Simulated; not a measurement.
# WC (Qusongite, P-6m2): zone-centre modes under pressure

Aim: how do the optical modes of WC (Qusongite, P-6m2) move with volume?

Calculated with an electronic-structure code; DFT PBEsol, scalar-relativistic, plane waves, PAW; PAW set soft_1.

## Step 1: Set-up

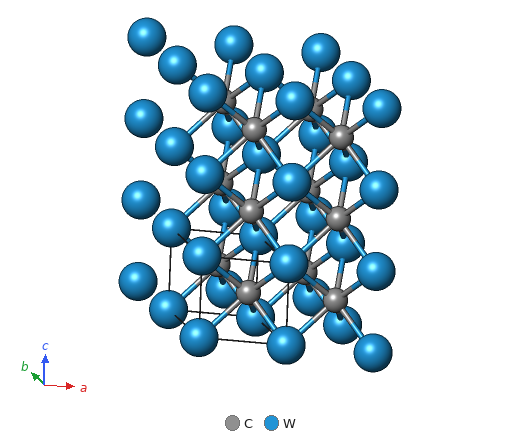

The starting structure, seen slightly off an axis (carbon grey, tungsten blue). 2×2×3 cells are drawn. Bonds to atoms that aren't drawn are left out. Some periodic images of atoms are drawn too.

## Step 2: Relaxation

Harmonic phonons are second derivatives at a point where the forces vanish, and they are wanted at zero stress, so atoms and cell are relaxed first.

Input file input.yaml:

```yaml
crystal:
  lattice:
    - [2.9065, 0.0, 0.0]
    - [-1.45325, 2.5171028361, 0.0]
    - [0.0, 0.0, 2.8366]
  atoms:
    - { symbol: C, position: [0.66666667, 0.33333333, 0.5] }
    - { symbol: W, position: [0.0, 0.0, 0.0] }
kpoints:
  mp_grid: { grid: [18, 18, 14] }
hamiltonian:
  xc: pbesol
  pseudopotentials: { kind: paw, paw: { folder: soft_1 }, xc_functional: pbe }
scf:
  occupations: { method: gaussian, width: 0.1 }
output:
  forces: true
  stress: true
  eigenvalues: true
  write_density: true
  write_potential: true
  elf: true
  volumetric_format: npy
relax:
  adjacent_minimum: "off"
  f_tol: 0.005
  max_steps: 80
  cell: { stress_tol: 0.05 }
```

Launch:

```bash
$ dft run input.yaml --threads 4 --pin off --max-ram 10240MiB --backend cpu --events-out ev --progress --plain --runs-dir out
```

Numbers of over 12 decimals in the logs are rounded to 6 here.

The program printed:

```text
Engine: dft, aarch64-unknown-linux-gnu
Pseudopotentials: kind: paw
Pseudopotential: C, paw, valence charge 4, recommended cutoff 420 eV (normal), soft_1/C.paw
Pseudopotential: W, paw, valence charge 14, recommended cutoff 420 eV (normal), soft_1/W.paw
Functional definition: PBEsol
  exchange = pbesol_x
  correlation = pbesol_c
Crystal: 2 atoms, lattice volume = 20.752 Å³
Basis set: ecut = 420 eV, 405 PW (Γ), exchange–correlation on 40×40×40 points (8 copies of the dense FFT grid, shifted against one another)
Bands: 13, of which v1, the nominal top of the filled ones, is band 9 counted from 1 (8 counted from 0)
Symmetry: 12 space group operations
Space group: P-6m2 (ITA 187), of the structure as read, at distance tolerance 2.7e-5 Å
k-points: 296 of 4536 (time reversal used)
Non-local potential: C, projectors of the file, l = 0: 2, l = 1: 2, l = 2: 1
Non-local potential: W, projectors of the file, l = 0: 3, l = 1: 2, l = 2: 2, l = 3: 1
PAW form: soft (Blöchl's): semilocal exchange-correlation on the pseudo side does not see the compensation charge
PAW frozen core: C, regenerated for the run's functional, and the local potential with it (the file was generated under x = pbe(κ = 0.804, μ = 0.219515), c = pbe(β = 0.066725))
PAW frozen core: W, regenerated for the run's functional, and the local potential with it (the file was generated under x = pbe(κ = 0.804, μ = 0.219515), c = pbe(β = 0.066725))
PAW one-centre angular grid: C, 110 points (default); XC on 64 Gauss nodes
PAW one-centre angular grid: W, 590 points (default); XC on 64 Gauss nodes
Initial density: superposition of atomic densities (chi_scale 0.1, normalization cell, long waves kept (reshape's long-wave potential 0.00 eV rms))
Initial wavefunctions: pseudopotential atomic-orbital guess
Functional: x = pbesol(κ = 0.804, μ = 0.123457), c = pbesol(β = 0.046)
SCF iter   1: F=—  HF=-10505.933442 eV  |F-HF|=—  |Δ(HF+E_count)|=         —  Δρ=1.29e-1  dr2=4.67e0  ethr=3.10e-3  ⟨swp⟩=5.0  Hψ=18411  notcnv=0
preconditioner: auto → none  [metal: Δε(μ)=0.061 eV  Ē_g=10.786 eV  σ=0.100 eV  W_gap=0.33  n_scr=8 (ndim 8)  ℏωp=25.8 eV  f_vac=0.000  D(μ)=0.16/eV (n_scr^D=0)  sad-step TF]
SCF iter   2: F=—  HF=-10505.363202 eV  |F-HF|=—  |Δ(HF+E_count)|=   5.70e-1  Δρ=9.15e-2  dr2=2.42e0  ethr=3.10e-3  ⟨swp⟩=2.0  Hψ=7388  notcnv=0  defer=1
SCF iter   3: F=—  HF=-10504.748382 eV  |F-HF|=—  |Δ(HF+E_count)|=   6.15e-1  Δρ=9.20e-3  dr2=2.04e-2  ethr=3.10e-3  ⟨swp⟩=2.2  Hψ=6599  notcnv=0  defer=1
SCF iter   4: F=—  HF=-10504.745777 eV  |F-HF|=—  |Δ(HF+E_count)|=   2.61e-3  Δρ=9.55e-4  dr2=9.48e-5  ethr=1.13e-4  ⟨swp⟩=1.2  Hψ=6214  notcnv=0  defer=1
SCF iter   5: F=—  HF=-10504.745844 eV  |F-HF|=—  |Δ(HF+E_count)|=   6.68e-5  Δρ=1.62e-4  dr2=2.56e-6  ethr=5.27e-7  ⟨swp⟩=2.1  Hψ=5989  notcnv=0  defer=1
SCF iter   6: F=-10504.745844 eV  HF=-10504.745844 eV  |F-HF|=4.88e-8  |Δ(HF+E_count)|=   2.07e-7  Δρ=2.46e-5  dr2=8.90e-8  ethr=5.56e-10  ⟨swp⟩=10.1  Hψ=27382  notcnv=0
SCF 1 converged in 6 iterations: F = -10504.745844 eV  dr2 = 8.90e-8
  greatest PAW one-centre occupation: 0.999 electrons in one spin orbital (limit 2), on the W atom at site 1 (counted from 0), in its partial waves of l = 0
relax step   1: F+E_penalty+E_count = -10504.74584374 eV  Δ(F+E_penalty+E_count) = +0.000e0 eV  max|allowed force component| = 1.145e-16 eV/Å  Δτ_max = 0.0000 Å  P = -3.434 GPa  Ω = 20.752 Å³  (6 SCF iters, dr2 threshold 1.00e-7 eV, accepted)
Crystal: 2 atoms, lattice volume = 20.479 Å³
Initial density: handed on by an earlier stage of this run
Initial wavefunctions: those handed on with the density
iter 1 solved again at ethr=9.96e-6 eV; its pass at ethr=3.10e-3 eV (dr2=1.79e-3 eV) is discarded
SCF iter   1: F=—  HF=-10504.747897 eV  |F-HF|=—  |Δ(HF+E_count)|=         —  Δρ=2.68e-3  dr2=1.75e-3  ethr=9.96e-6  ⟨swp⟩=1.0  Hψ=20829  notcnv=0
preconditioner: auto → none  [metal: Δε(μ)=0.071 eV  Ē_g=10.238 eV  σ=0.100 eV  W_gap=0.38  n_scr=8 (ndim 8)  ℏωp=25.9 eV  f_vac=0.000  D(μ)=0.24/eV (n_scr^D=0)]
SCF iter   2: F=—  HF=-10504.747527 eV  |F-HF|=—  |Δ(HF+E_count)|=   3.70e-4  Δρ=1.04e-3  dr2=2.77e-4  ethr=9.70e-6  ⟨swp⟩=1.5  Hψ=4470  notcnv=0
SCF iter   3: F=—  HF=-10504.747462 eV  |F-HF|=—  |Δ(HF+E_count)|=   6.45e-5  Δρ=1.19e-4  dr2=2.02e-6  ethr=1.54e-6  ⟨swp⟩=2.0  Hψ=4714  notcnv=0
SCF iter   4: F=—  HF=-10504.747466 eV  |F-HF|=—  |Δ(HF+E_count)|=   3.48e-6  Δρ=1.91e-5  dr2=3.03e-8  ethr=1.12e-8  ⟨swp⟩=2.4  Hψ=5189  notcnv=0
iter 5 did not close the SCF: its close was put off for the readings that it lacked (scf_convergence_deferred on its scf_iter line)
SCF iter   5: F=-10504.747466 eV  HF=-10504.747466 eV  |F-HF|=1.00e-10  |Δ(HF+E_count)|=   6.34e-9  Δρ=2.10e-6  dr2=3.45e-10  ethr=1.68e-10  ⟨swp⟩=2.6  Hψ=6185  notcnv=0
SCF iter   6: F=-10504.747466 eV  HF=-10504.747466 eV  |F-HF|=1.09e-11  |Δ(HF+E_count)|=  9.09e-12  Δρ=4.57e-7  dr2=9.16e-12  ethr=1.92e-12  ⟨swp⟩=4.3  Hψ=17545  notcnv=0
SCF 2 converged in 6 iterations: F = -10504.747466 eV  dr2 = 9.16e-12
relax step   2: F+E_penalty+E_count = -10504.74746580 eV  Δ(F+E_penalty+E_count) = -1.622e-3 eV  max|allowed force component| = 9.252e-17 eV/Å  Δτ_max = 0.0000 Å  P = +1.921 GPa  Ω = 20.479 Å³  energy of the carried Pulay correction = +3.798e-4 eV  (6 SCF iters, dr2 threshold 2.00e-7 eV, accepted)
Crystal: 2 atoms, lattice volume = 20.578 Å³
iter 1 solved again at ethr=8.81e-7 eV; its pass at ethr=3.10e-3 eV (dr2=1.59e-4 eV) is discarded
SCF iter   1: F=—  HF=-10504.747945 eV  |F-HF|=—  |Δ(HF+E_count)|=         —  Δρ=8.70e-4  dr2=1.67e-4  ethr=8.81e-7  ⟨swp⟩=2.0  Hψ=23219  notcnv=0
preconditioner: auto → none  [metal: Δε(μ)=0.068 eV  Ē_g=10.187 eV  σ=0.100 eV  W_gap=0.37  n_scr=8 (ndim 8)  ℏωp=25.9 eV  f_vac=0.000  D(μ)=0.25/eV (n_scr^D=0)]
SCF iter   2: F=—  HF=-10504.747911 eV  |F-HF|=—  |Δ(HF+E_count)|=   3.42e-5  Δρ=3.29e-4  dr2=2.45e-5  ethr=8.81e-7  ⟨swp⟩=2.1  Hψ=4800  notcnv=0
SCF iter   3: F=—  HF=-10504.747905 eV  |F-HF|=—  |Δ(HF+E_count)|=   5.48e-6  Δρ=4.84e-5  dr2=3.77e-7  ethr=1.36e-7  ⟨swp⟩=2.1  Hψ=4719  notcnv=0
iter 4 did not close the SCF: its close was put off for the readings that it lacked (scf_convergence_deferred on its scf_iter line)
SCF iter   4: F=-10504.747905 eV  HF=-10504.747905 eV  |F-HF|=1.23e-9  |Δ(HF+E_count)|=   6.59e-8  Δρ=7.17e-6  dr2=5.14e-9  ethr=2.10e-9  ⟨swp⟩=2.2  Hψ=5069  notcnv=0
iter 5 did not close the SCF: its close was put off for the readings that it lacked (scf_convergence_deferred on its scf_iter line)
SCF iter   5: F=-10504.747905 eV  HF=-10504.747905 eV  |F-HF|=5.28e-11  |Δ(HF+E_count)|=  1.73e-10  Δρ=9.36e-7  dr2=1.04e-10  ethr=2.86e-11  ⟨swp⟩=2.5  Hψ=5981  notcnv=0
SCF iter   6: F=-10504.747905 eV  HF=-10504.747905 eV  |F-HF|=3.64e-12  |Δ(HF+E_count)|=  3.64e-12  Δρ=1.79e-7  dr2=2.08e-12  ethr=1.00e-12  ⟨swp⟩=4.2  Hψ=16717  notcnv=0
SCF 3 converged in 6 iterations: F = -10504.747905 eV  dr2 = 2.08e-12
relax step   3: F+E_penalty+E_count = -10504.74790535 eV  Δ(F+E_penalty+E_count) = -4.396e-4 eV  max|allowed force component| = 1.827e-16 eV/Å  Δτ_max = 0.0000 Å  P = +0.054 GPa  Ω = 20.578 Å³  energy of the carried Pulay correction = +2.435e-4 eV  (6 SCF iters, dr2 threshold 2.00e-7 eV, accepted)
[...]
relax step   4: F+E_penalty+E_count = -10504.74797593 eV  Δ(F+E_penalty+E_count) = -7.058e-5 eV  max|allowed force component| = 8.327e-17 eV/Å  Δτ_max = 0.0000 Å  P = -0.064 GPa  Ω = 20.581 Å³  energy of the carried Pulay correction = +2.392e-4 eV  (6 SCF iters, dr2 threshold 2.00e-7 eV, accepted)
[...]
relax step   5: F+E_penalty+E_count = -10504.74798157 eV  Δ(F+E_penalty+E_count) = -5.642e-6 eV  max|allowed force component| = 2.082e-16 eV/Å  Δτ_max = 0.0000 Å  P = -0.000 GPa  Ω = 20.578 Å³  energy of the carried Pulay correction = +2.433e-4 eV  (7 SCF iters, accepted)
Initial wavefunctions: pseudopotential atomic-orbital guess (no wavefunctions were taken with the density)
iter 1 solved again at ethr=3.05e-8 eV; its pass at ethr=3.10e-3 eV (dr2=5.50e-6 eV) is discarded
SCF iter   1: F=—  HF=-10504.747744 eV  |F-HF|=—  |Δ(HF+E_count)|=         —  Δρ=2.85e-5  dr2=2.44e-8  ethr=3.05e-8  ⟨swp⟩=3.0  Hψ=29498  notcnv=0
preconditioner: auto → none  [metal: Δε(μ)=0.071 eV  Ē_g=10.187 eV  σ=0.100 eV  W_gap=0.38  n_scr=8 (ndim 8)  ℏωp=25.9 eV  f_vac=0.000  D(μ)=0.25/eV (n_scr^D=0)]
SCF iter   2: F=—  HF=-10504.747748 eV  |F-HF|=—  |Δ(HF+E_count)|=   3.46e-6  Δρ=1.38e-5  dr2=4.69e-9  ethr=1.36e-10  ⟨swp⟩=2.1  Hψ=6137  notcnv=0
SCF iter   3: F=—  HF=-10504.747748 eV  |F-HF|=—  |Δ(HF+E_count)|=   5.35e-9  Δρ=1.21e-6  dr2=4.06e-11  ethr=2.61e-11  ⟨swp⟩=2.0  Hψ=6518  notcnv=0
iter 4 did not close the SCF: its close was put off for the readings that it lacked (scf_convergence_deferred on its scf_iter line)
SCF iter   4: F=-10504.747748 eV  HF=-10504.747748 eV  |F-HF|=3.64e-12  |Δ(HF+E_count)|=  5.82e-11  Δρ=8.91e-8  dr2=6.24e-13  ethr=1.00e-12  ⟨swp⟩=1.0  Hψ=3848  notcnv=0
iter 5 did not close the SCF: its close was put off for the readings that it lacked (scf_convergence_deferred on its scf_iter line)
SCF iter   5: F=-10504.747748 eV  HF=-10504.747748 eV  |F-HF|=9.09e-12  |Δ(HF+E_count)|=  1.82e-12  Δρ=1.24e-8  dr2=4.28e-14  ethr=1.00e-12  ⟨swp⟩=1.0  Hψ=3848  notcnv=0
iter 6 did not close the SCF: its close was put off for the readings that it lacked (scf_convergence_deferred on its scf_iter line)
SCF iter   6: F=-10504.747748 eV  HF=-10504.747748 eV  |F-HF|=3.64e-12  |Δ(HF+E_count)|=    0.00e0  Δρ=1.95e-9  dr2=6.78e-16  ethr=1.00e-12  ⟨swp⟩=1.0  Hψ=3848  notcnv=0
iter 7 did not close the SCF: its close was put off for the readings that it lacked (scf_convergence_deferred on its scf_iter line)
SCF iter   7: F=-10504.747748 eV  HF=-10504.747748 eV  |F-HF|=0.00e0  |Δ(HF+E_count)|=  1.82e-12  Δρ=9.65e-10  dr2=2.38e-16  ethr=1.00e-12  ⟨swp⟩=1.0  Hψ=3848  notcnv=0
SCF iter   8: F=-10504.747748 eV  HF=-10504.747748 eV  |F-HF|=5.46e-12  |Δ(HF+E_count)|=  3.64e-12  Δρ=2.37e-10  dr2=9.99e-18  ethr=1.00e-12  ⟨swp⟩=2.0  Hψ=10037  notcnv=0
SCF 6 converged in 8 iterations: F = -10504.747748 eV  dr2 = 9.99e-18
relax step   6: F+E_penalty+E_count = -10504.74774760 eV  Δ(F+E_penalty+E_count) = +2.340e-4 eV  max|allowed force component| = 1.712e-16 eV/Å  Δτ_max = 0.0000 Å  P = -0.012 GPa  Ω = 20.578 Å³  stress off target by 1.20e-2 GPa  SCF on the basis re-selected at this cell (its energy is not comparable with the rows above)  (8 SCF iters)
basis re-selected at this cell: Δ(F+E_penalty+E_count) = +2.340e-4 eV, ΔP = -0.012 GPa vs the last step (what re-selecting the basis moved, of the pressure what is left beyond the Pulay correction that the steps carried, after the strain that the cell walked since its last selection, with what the two solves' SCF thresholds leave and, on support functions, any second-order correction that the steps lacked; it is no m [...]
SCF converged after 8 iterations
Free energy (F): -10504.747748 eV
Harris-Foulkes:  -10504.747748 eV  (|F-HF|=5.46e-12)
Internal energy: -10504.746494 eV  (E = F + TS)
E sigma→0 (E₀):  -10504.747121 eV
Entropy (-TS):   -0.001253 eV (-0.627 meV/atom)
Fermi energy:    20.494002 eV
--- Per-component energies (eV) ---
  E_band       = -59.817116
  E_kinetic    = 509.816356
  E_local      = -597.766733  (includes V_loc(G=0)·N_el)
  E_nonlocal   = -0.107998
  E_hartree    = 245.358108
  E_xc         = -314.014945
  E_vxc        = -290.762624  (∫ρ·V_xc dr)
  E_paw        = -8546.956228  (= ΣΔE_a)
  E_vpaw       = -171.712498  (= ΣTr[D̂ρ^β])
  E_aug_tail   = 0.000165  (compensation charges beyond the density's cutoff)
  E_ewald      = -1801.318177
  E_core_change = 0.242958  (= ΣΔE_core)
  E_smearing   = -0.001253  (= −TS)
  E_closure    = 0.000000  (closes the sum)
  Σ components = -10504.747748   (vs F -10504.747748, Δ=0.00e0)
--- Forces (eV/Å), atoms counted from 1 ---
  atom   1  C      0.00000000     0.00000000     0.00000000
  atom   2  W     -0.00000000     0.00000000     0.00000000
  max |Σ_I F_I| component: 3.98e-16 eV/Å
--- Stress (GPa, compression-positive) ---
       -0.011981       0.000000      -0.000000
       -0.000000      -0.011981       0.000000
       -0.000000       0.000000      -0.011393
  P = ⅓ Tr σ = -0.0118 GPa (-0.118 kbar)
--- Band table (eV; the first three rows and the last of 296) ---
  k-point 0: bands = [... 5 lower, 16.1153, 17.1184, 17.1184, 20.6105, 23.7602, 23.7602, 26.1833, 26.1833]
  k-point 1: bands = [... 5 lower, 16.0590, 17.1760, 17.1760, 20.5876, 23.3108, 23.3108, 26.4550, 26.4550]
  k-point 2: bands = [... 5 lower, 15.8093, 17.3432, 17.3432, 20.6648, 22.4241, 22.4241, 26.7673, 26.7673]
  k-point 295: bands = [... 5 lower, 13.1814, 15.0620, 18.9125, 19.8371, 24.9562, 27.0020, 28.2032, 29.6785]
--- Relaxed structure (5 steps of the walk, 5 accepted, 1 SCFs on fresh bases) ---
  F+E_penalty+E_count = -10504.74774760 eV   max|allowed force component| = 1.712e-16 eV/Å   (the final SCF, on the basis selected at the relaxed cell)
  cell:  # Å, volume = 20.5778 Å³
    - [2.898613, -8.756623731262338e-19, 0]
    - [-1.449306, 2.510272, 0]
    - [0, 0, 2.828056]
  atoms:
    - { symbol: C, position: [0.666667, 0.333333, 0.5] }
    - { symbol: W, position: [1.8503717008154228e-17, -1.8503717008154225e-17, 0.0] }
```

Elapsed: 16 s, on 4 threads of Arm Neoverse V1, shared host; peak memory 0.43 GiB; 61 s of CPU time.

The steps of the relaxation:

| step | energy less that of the first step (eV) | largest force component (eV/Å) | pressure (GPa) | volume (Å³) |
| --- | --- | --- | --- | --- |
| 1 | 0.0000 | 0.0000 | -3.43 | 20.75 |
| 2 | -0.0016 | 0.0000 | 1.92 | 20.48 |
| 3 | -0.0021 | 0.0000 | 0.05 | 20.58 |
| 4 | -0.0021 | 0.0000 | -0.06 | 20.58 |
| 5 | -0.0021 | 0.0000 | 0.00 | 20.58 |
| 6* | -0.0019 | 0.0000 | -0.01 | 20.58 |

Relaxation steps marked * repeat the geometry before them on a plane-wave basis chosen anew for their cell, so energy and pressure can jump there.

Forces are held to the 12 operations that the run works with; a distortion that breaks them can't arise in this run.

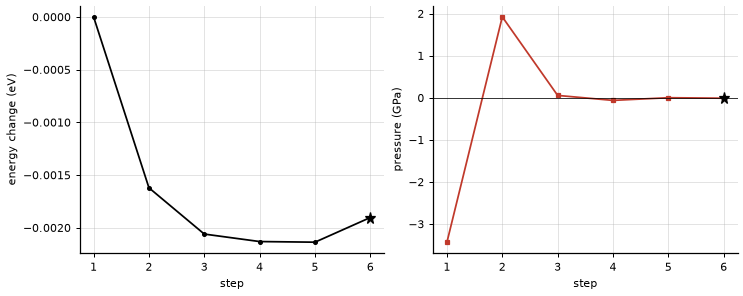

Energy and pressure along the relaxation. Stars mark steps on a basis chosen anew.

| conventional cell, symmetrised | before | after | change |
| --- | --- | --- | --- |
| a (Å) | 2.907 | 2.899 | -0.3 % |
| b (Å) | 2.907 | 2.899 | -0.3 % |
| c (Å) | 2.837 | 2.828 | -0.3 % |
| volume (Å³/atom) | 10.38 | 10.29 | -0.8 % |

Final coordinates:

```xyz
2
Lattice="2.8986 0.0000 0.0000 -1.4493 2.5103 0.0000 0.0000 0.0000 2.8281" Properties=species:S:1:pos:R:3 pbc="T T T"
C     1.4493    0.8368    1.4140
W     0.0000    0.0000    0.0000
```

This step gave:

- pressure: -0.01179 GPa
- volume per atom: 10.29 Å³
- gap on the k-mesh: 0 eV

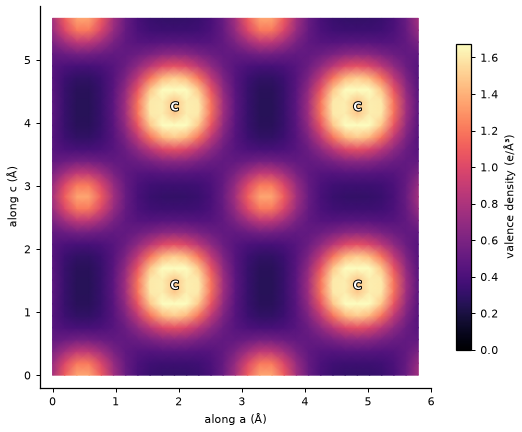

Valence density in the ac plane at fractional y = 0.333, with atoms of C within 0.2 Å of it. It is the smooth field of the valence electrons, not physical close to the nuclei.

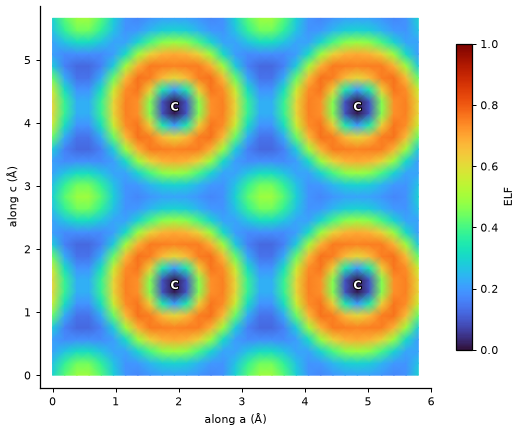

ELF in the ac plane at fractional y = 0.333, with atoms of C within 0.2 Å of it. It is the smooth field of the valence electrons, not physical close to the nuclei.

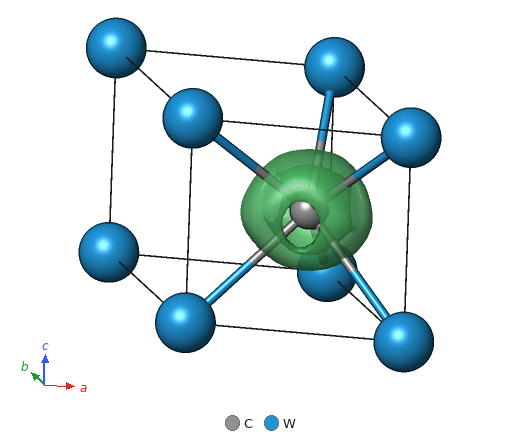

Surface of ELF = 0.73. Bonds to atoms that aren't drawn are left out.

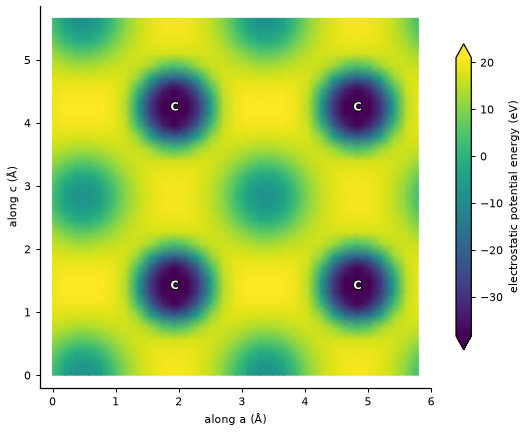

Electrostatic potential energy in the ac plane at fractional y = 0.333, with atoms of C within 0.2 Å of it. With pseudopotentials it is smooth inside the atoms' cores, unlike the true potential.

In this step the volume went from 10.38 to 10.29 Å³/atom.

## Step 3: Tight relaxation

Phonons need small forces and stress, so the relaxation is finished with tight tolerances on 18×18×16 k points.

Input file input.yaml:

```yaml
crystal:
  lattice:
    - [2.8986127345, 0.0, 0.0]
    - [-1.4493063673, 2.5102722638, 0.0]
    - [0.0, 0.0, 2.8280563976]
  atoms:
    - { symbol: C, position: [0.6666666667, 0.3333333333, 0.5] }
    - { symbol: W, position: [0.0, 0.0, 0.0] }
kpoints:
  mp_grid: { grid: [18, 18, 16] }
hamiltonian:
  xc: pbesol
  pseudopotentials: { kind: paw, paw: { folder: soft_1 }, xc_functional: pbe }
scf:
  occupations: { method: methfessel_paxton, width: 0.2 }
output:
  forces: true
  stress: true
  eigenvalues: true
relax:
  adjacent_minimum: "off"
  f_tol: 0.001
  max_steps: 60
  cell: { stress_tol: 0.01 }
```

The program printed:

```text
[...]
Crystal: 2 atoms, lattice volume = 20.578 Å³
Basis set: ecut = 420 eV, 405 PW (Γ), exchange–correlation on 40×40×40 points (8 copies of the dense FFT grid, shifted against one another)
Bands: 13, of which v1, the nominal top of the filled ones, is band 9 counted from 1 (8 counted from 0)
Symmetry: 12 space group operations
[...]
k-points: 333 of 5184 (time reversal used)
[...]
k-point 332: bands = [... 5 lower, 13.1814, 15.0623, 18.9128, 19.8366, 24.9554, 27.0016, 28.2028, 29.6778]
--- Relaxed structure (3 steps of the walk, 2 accepted, 1 SCFs on fresh bases) ---
[...]
cell:  # Å, volume = 20.5779 Å³
    - [2.898596, 2.8867274288467473e-11, 0]
    - [-1.449298, 2.510257, 0]
    - [0.0, 0, 2.828097]
  atoms:
    - { symbol: C, position: [0.666667, 0.333333, 0.500000] }
    - { symbol: W, position: [-3.700743415524895e-17, 0, 0] }
[key lines of the parts left out:]
SCF converged after 4 iterations
Free energy (F): -10504.746435 eV
Fermi energy:    20.493507 eV
P = ⅓ Tr σ = -0.0001 GPa (-0.001 kbar)
```

Run time: 11 s. Hardware: 4 threads; peak memory 0.45 GiB.

Little changed from the start: no atom moved by 0.005 Å and no cell edge by 0.1 %.

This step gave:

- pressure: -1.35e-4 GPa

The forces vanish by symmetry and the pressure is 0.000 GPa, within the tolerances set. The cell now holds 10.29 Å³/atom.

[end of part 1 of 2]

[Logs are printed without paths, hosts, clocks, repeated set-up lines and the standing remarks that a program may print on its own settings, such as how far it seeks lower states.]

[Hosts, paths, dates, database ids (printed as entryN), source tags and the programs' standing remarks are cut or masked in the printed files.]
